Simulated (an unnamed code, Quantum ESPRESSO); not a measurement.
# Work function of Cu(100), 5 layers, one monolayer of P on bridge sites, part 4 of 7

Wanted: work functions and the surface dipole of Cu(100), 5 layers, one monolayer of P on bridge sites at several levels, with their cost.

Quantum ESPRESSO 7.5; plane-wave DFT, PBE, GBRV ultrasoft pseudopotentials; geometry and cross-check by the unnamed code with PAW datasets.

So far. Step 8 (Ground state: open boundaries by the effective …): The upper level is 4.747 eV against 4.763 eV from the periodic run.

## Step 9: Self-consistent run: PW91, GBRV ultrasoft

Next, another level on the same atoms.

Level of this step: plane-wave DFT, PW91, GBRV ultrasoft pseudopotentials made under PBE (Quantum ESPRESSO 7.5). input_dft overrides the functional of the files.

gbrv-pw91.in

```
&control
  prefix = 'gbrv-pw91'
  outdir = './out'
  pseudo_dir = './pseudo'
  calculation = 'scf'
  tprnfor = .true.
/
&system
  ibrav = 0
  nat = 6
  ntyp = 2
  ecutwfc = 40
  ecutrho = 200
  input_dft = 'pw91'
  occupations = 'smearing'
  smearing = 'mv'
  degauss = 0.02
  assume_isolated = 'esm'
  esm_bc = 'bc1'
/
&electrons
  conv_thr = 1e-07
  mixing_beta = 0.4
  electron_maxstep = 120
  mixing_mode = 'local-TF'
/
ATOMIC_SPECIES
  Cu  63.5460  cu_pbe_v1.2.uspp.F.UPF
  P   30.9738  p_pbe_v1.5.uspp.F.UPF
CELL_PARAMETERS angstrom
  2.55265548010000 0.00000000000000 0.00000000000000
  0.00000000000000 2.55265548010000 0.00000000000000
  0.00000000000000 0.00000000000000 26.22000000000000
ATOMIC_POSITIONS crystal
  Cu  0.000000000000 0.000000000000 -0.177398544152
  Cu  0.500000000000 0.500000000000 -0.108557964452
  Cu  0.000000000000 0.000000000000 -0.039717384752
  Cu  0.500000000000 0.500000000000 0.030043353638
  Cu  0.000000000000 0.000000000000 0.100650373763
  P   0.500000000000 0.000000000000 0.177398544152
K_POINTS automatic
  10 10 1 0 0 0
```

Command:

```console
$ OMP_NUM_THREADS=1 mpirun -n 4 pw.x -nk 4 -in gbrv-pw91.in > gbrv-pw91.out
```

The program printed:

```text
[banner, memory and clock lines left out]
Program PWSCF v.7.5 starts
[citation notice left out]

[...]
Message from routine setup:
[...]
bravais-lattice index     =            0
     lattice parameter (alat)  =       4.8238  a.u.
     unit-cell volume          =    1152.9586 (a.u.)^3
     number of atoms/cell      =            6
     number of atomic types    =            2
     number of electrons       =       100.00
     number of Kohn-Sham states=           60
     kinetic-energy cutoff     =      40.0000  Ry
     charge density cutoff     =     200.0000  Ry
     scf convergence threshold =      1.0E-07
     mixing beta               =       0.4000
     number of iterations used =            8  local-TF  mixing
     Exchange-correlation= PW91
                           (   1   4   2   2   0   0   0)

     Effective Screening Medium Method
     Boundary Conditions: Vacuum-Slab-Vacuum
     total charge in unit cell        =   0.0000
     grid points for fit at edges     =        4

[...]
PseudoPot. # 1 for Cu read from file:
     ./pseudo/cu_pbe_v1.2.uspp.F.UPF
     Pseudo is Ultrasoft + core correction, Zval = 19.0
     Generated by new atomic code, or converted to UPF format
     Using radial grid of  867 points,  6 beta functions with:
                l(1) =   0
                l(2) =   0
                l(3) =   1
                l(4) =   1
                l(5) =   2
                l(6) =   2
     Q(r) pseudized with  8 coefficients,  rinner =    1.150   1.150   1.150
                                                       1.150   1.150

     PseudoPot. # 2 for P  read from file:
     ./pseudo/p_pbe_v1.5.uspp.F.UPF
     Pseudo is Ultrasoft + core correction, Zval =  5.0
     Generated by new atomic code, or converted to UPF format
     Using radial grid of  903 points,  6 beta functions with:
                l(1) =   0
                l(2) =   0
                l(3) =   1
                l(4) =   1
                l(5) =   2
                l(6) =   2
     Q(r) pseudized with  8 coefficients,  rinner =    1.300   1.300   1.300
                                                       1.300   1.300

     atomic species   valence    mass     pseudopotential
     Cu               19.00    63.54600     Cu( 1.00)
     P                 5.00    30.97380     P ( 1.00)

      4 Sym. Ops. (no inversion) found

[...]
number of k points=    36  Marzari-Vanderbilt smearing, width (Ry)=  0.0200
[...]
Dense  grid:    55099 G-vectors     FFT dimensions: (  24,  24, 225)

     Smooth grid:    39483 G-vectors     FFT dimensions: (  20,  20, 200)

     Initial potential from superposition of free atoms

     starting charge      94.9998, renormalised to     100.0000

     negative rho (up, down):  1.440E-04 0.000E+00
     Starting wfcs are   69 randomized atomic wfcs

     Self-consistent Calculation

     iteration #  1     ecut=    40.00 Ry     beta= 0.40
     Davidson diagonalization with overlap
     c_bands:  1 eigenvalues not converged
     c_bands:  5 eigenvalues not converged
     c_bands:  3 eigenvalues not converged
     c_bands:  2 eigenvalues not converged
     ethr =  1.00E-02,  avg # of iterations = 25.9

     negative rho (up, down):  2.156E-01 0.000E+00

     total energy              =   -1964.81982213 Ry
     estimated scf accuracy    <    1377.28341854 Ry

     iteration #  2     ecut=    40.00 Ry     beta= 0.40
[...]
c_bands:  2 eigenvalues not converged
     c_bands:  1 eigenvalues not converged
     c_bands:  3 eigenvalues not converged
     c_bands:  1 eigenvalues not converged
     c_bands:  1 eigenvalues not converged
     c_bands:  4 eigenvalues not converged
     c_bands:  1 eigenvalues not converged
     c_bands:  1 eigenvalues not converged
[...]
negative rho (up, down):  2.253E-01 0.000E+00

[...]
total energy              =   -1927.71747169 Ry
     estimated scf accuracy    <    1743.05342951 Ry

     iteration #  3     ecut=    40.00 Ry     beta= 0.40
[...]
c_bands:  4 eigenvalues not converged
     c_bands:  4 eigenvalues not converged
     c_bands:  2 eigenvalues not converged
     c_bands:  2 eigenvalues not converged
     c_bands:  5 eigenvalues not converged
[...]
negative rho (up, down):  3.661E-01 0.000E+00

[...]
total energy              =   -2013.70433286 Ry
     estimated scf accuracy    <     945.54000015 Ry

     iteration #  4     ecut=    40.00 Ry     beta= 0.40
[...]
negative rho (up, down):  2.622E-01 0.000E+00

[...]
total energy              =   -2037.85286408 Ry
     estimated scf accuracy    <     112.58801533 Ry

     iteration #  5     ecut=    40.00 Ry     beta= 0.40
[...]
negative rho (up, down):  2.266E-01 0.000E+00

[...]
total energy              =   -2040.47363770 Ry
     estimated scf accuracy    <     135.06929471 Ry

     iteration #  6     ecut=    40.00 Ry     beta= 0.40
[...]
negative rho (up, down):  3.059E-01 0.000E+00

[...]
total energy              =   -2052.46098254 Ry
     estimated scf accuracy    <     855.64261983 Ry

[...]
iteration # 58     ecut=    40.00 Ry     beta= 0.40
[...]
negative rho (up, down):  1.242E-04 0.000E+00

[...]
total energy              =   -2035.24683113 Ry
     estimated scf accuracy    <       0.00000011 Ry

     iteration # 59     ecut=    40.00 Ry     beta= 0.40
[...]
negative rho (up, down):  1.250E-04 0.000E+00

[...]
total energy              =   -2035.24678415 Ry
     estimated scf accuracy    <       0.00000019 Ry

     iteration # 60     ecut=    40.00 Ry     beta= 0.40
[...]
negative rho (up, down):  1.194E-04 0.000E+00

[...]
total energy              =   -2035.24674421 Ry
     estimated scf accuracy    <       0.00000010 Ry

     iteration # 61     ecut=    40.00 Ry     beta= 0.40
[...]
negative rho (up, down):  1.299E-04 0.000E+00

[...]
End of self-consistent calculation

          k = 0.0000 0.0000 0.0000 (  4879 PWs)   bands (ev):

  -117.5550-117.2365-117.2053-117.1950-116.7795 -75.0095 -74.9301 -74.8406
   -74.6457 -74.6112 -74.6016 -74.6015 -74.5697 -74.5646 -74.5640 -74.5496
   -74.5459 -74.1641 -74.1634 -74.1538 -18.7410 -13.6685 -12.6232 -11.2475
   -10.0083  -9.4925  -9.0584  -8.8974  -8.7083  -8.3979  -7.9980  -7.7332
    -7.7057  -7.6343  -7.4666  -7.4208  -7.2565  -7.1130  -7.0189  -6.9885
    -6.9176  -6.9019  -6.7733  -6.5810  -6.5242  -6.5119  -6.3882  -6.1788
    -6.1772  -6.1429  -6.0713  -4.0341  -1.2589  -0.3588   0.3277   0.5291
     0.5789   0.8044   2.0531   2.9174

          k = 0.0000 0.1000 0.0000 (  4869 PWs)   bands (ev):

  -117.5546-117.2360-117.2047-117.1948-116.7791 -75.0090 -74.9297 -74.8462
   -74.6443 -74.6142 -74.6047 -74.6009 -74.5770 -74.5639 -74.5621 -74.5545
   -74.5460 -74.1689 -74.1637 -74.1533 -18.5379 -13.4293 -12.3980 -11.0469
    -9.8481  -9.3620  -8.9850  -8.8156  -8.6394  -8.3655  -7.9833  -7.7422
    -7.6819  -7.6311  -7.5129  -7.4636  -7.4545  -7.1063  -7.0926  -6.9599
    -6.9573  -6.8700  -6.7654  -6.7180  -6.6968  -6.4815  -6.4203  -6.4036
    -6.2226  -6.1402  -5.4962  -3.5647  -1.6802  -0.9251  -0.1296   0.5745
     0.6792   1.0233   2.2892   3.1087

[...]
the Fermi energy is    -4.6876 ev

!    total energy              =   -2035.24673356 Ry
     estimated scf accuracy    <       0.00000001 Ry
     smearing contrib. (-TS)   =      -0.00060857 Ry
     internal energy E=F+TS    =   -2035.24612499 Ry

     The total energy is F=E-TS. E is the sum of the following terms:
     one-electron contribution =   31709.85674951 Ry
     hartree contribution      =  -15869.16018568 Ry
     xc contribution           =    -200.80314391 Ry
     ewald contribution        =  -17675.13954491 Ry

     convergence has been achieved in  61 iterations

     negative rho (up, down):  1.299E-04 0.000E+00

     Forces acting on atoms (cartesian axes, Ry/au):

     atom    1 type  1   force =     0.00000000    0.00000000    0.00488503
     atom    2 type  1   force =     0.00000000    0.00000000   -0.00831950
     atom    3 type  1   force =     0.00000000    0.00000000    0.00439746
     atom    4 type  1   force =     0.00000000    0.00000000    0.00034365
     atom    5 type  1   force =     0.00000000    0.00000000    0.00002925
     atom    6 type  2   force =     0.00000000    0.00000000    0.00072726

     Total force =     0.010633     Total SCF correction =     0.001661
     SCF correction compared to forces is large: reduce conv_thr to get better values

[...]
```

Numbers from this step:

| Property | Result |
| --- | --- |
| free energy | -27690.9425 eV |
| Fermi energy | -4.688 eV |
| vacuum line at the lower end of the cell, over the Fermi level | 4.592 eV |
| vacuum line at the upper end of the cell, over the Fermi level | 4.784 eV |

The potential energy, planar mean oscillates, so the rows of the table below give means over windows of 1.86 Å about each position, cut where the curve ends. Its maxima inside the range that stand out by 2 % of the span (Å: eV): -3.7: -1.54, -2.0: -1.65, -0.1: -1.37, 1.8: -1.30, 3.6: -0.898. Its minima: -4.7: -20.3, -2.8: -20.4, -1.1: -20.5, 0.8: -20.4, 2.7: -20.6, 4.7: -20.3.

Electrostatic potential energy of an electron; zero at the Fermi level. The potential energy, planar mean by z; means over each step:

```csv
z (Å),"potential energy, planar mean (eV)"
-12.12,4.59
-10.26,4.59
-8.40,4.59
-6.54,3.94
-4.68,-9.17
-2.82,-9.80
-0.96,-9.69
0.90,-9.64
2.76,-9.75
4.62,-10.6
6.48,3.93
8.34,4.78
10.20,4.78
12.06,4.78
```

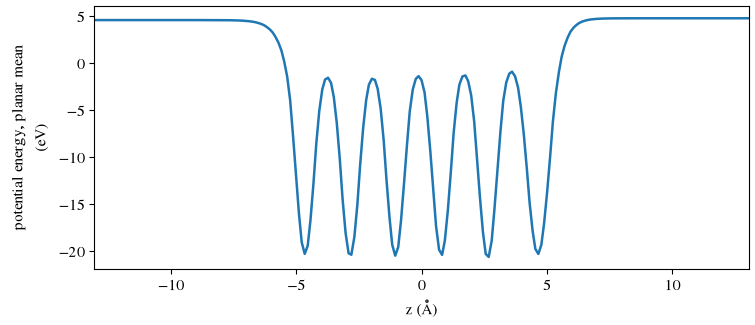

Potential energy, planar mean against z.

The upper face goes from 4.747 eV (PBE, GBRV) to 4.784 eV, a change of +0.037 eV.

[end of part 4 of 7]

[Logs are printed without paths, hosts, clocks, repeated set-up lines and the standing remarks that a program may print on its own settings, such as how far it seeks lower states.]

[Hosts, paths, dates, database ids (printed as entryN), source tags and the programs' standing remarks are cut or masked in the printed files.]

[Maps of the electrostatic potential energy from the unnamed code leave out the sawtooth potential of an applied field or a dipole correction, so their vacuum need not be flat; planar profiles and work functions include it.]
